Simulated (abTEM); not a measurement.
# Simulated microscope pictures of Sc₂C along [100]

Sc₂C, trigonal, space group P3̄m1 (No. 164), a = 3.327 Å and c = 5.663 Å. Multislice simulation (abTEM) with 200 keV electrons focused to a probe of 18 mrad half-angle, through 40 Å of crystal along [100], averaged over 2 snapshots of vibrating atoms. The potential is that of free atoms plus the change by bonding from a PBE density from GPAW (a 550 eV cutoff and 8 × 8 × 4 k-points). Columns that are equal by symmetry are averaged.

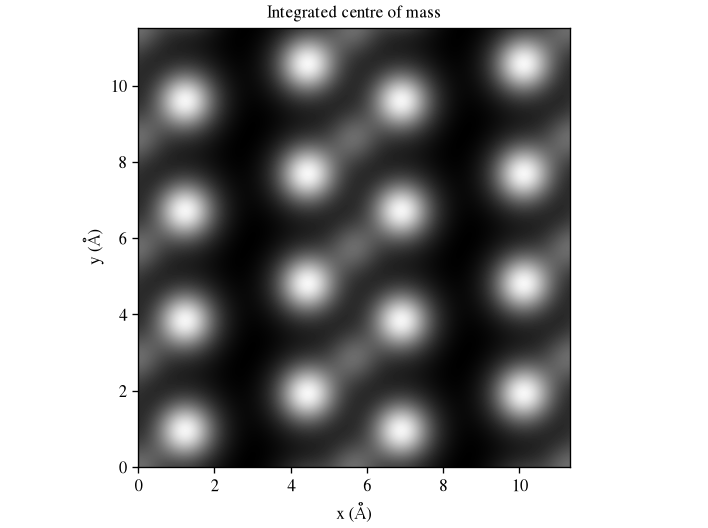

The integrated centre-of-mass signal is built from the deflection of the beam and is bright on the atoms; here the Sc column is the brightest and C the faintest of the columns.

The structure is taken as given: this run doesn't tell whether it is the form that the compound takes at room conditions.

Measured cost: 77 s on 1 thread of Arm Neoverse V1, shared host (abTEM, STEM image, Sc2C).
